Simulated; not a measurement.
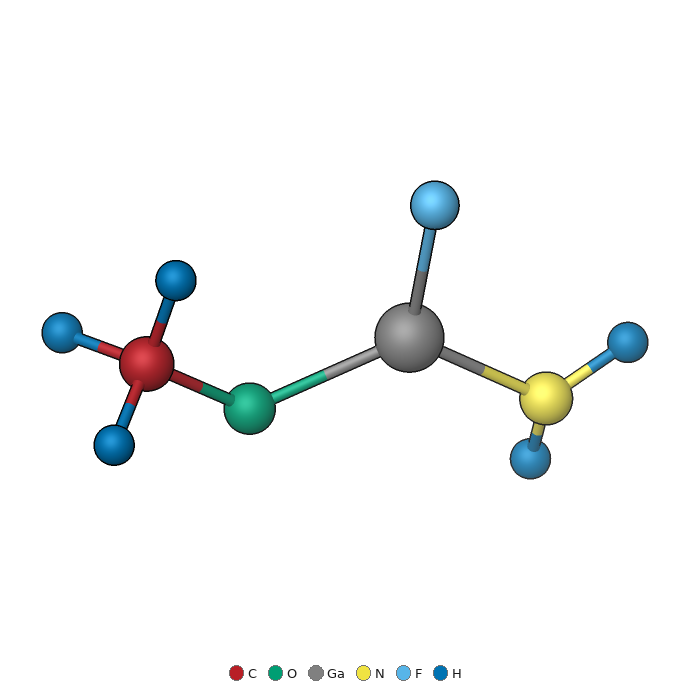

Rendered structure (ball-and-stick style). Every bond is drawn as one stick, whatever its order.

Computed geometry: PBE0-D4/def2-TZVP optimisation. No frequency run is at hand to confirm it as a minimum.

Which formula does it have?

Answer. CH5FGaNO, 10 atoms: 1 carbon, 5 hydrogen, 1 fluorine, 1 gallium, 1 nitrogen and 1 oxygen.

Write the SMILES.

Answer. C[O][Ga]([NH2])[F]

Time and hardware: the PBE0-D4/def2-TZVP relaxation behind this took 27 s of wall time on one NVIDIA H100 GPU, with 2 threads of AMD EPYC 7R13. Shared host and GPU; development build.
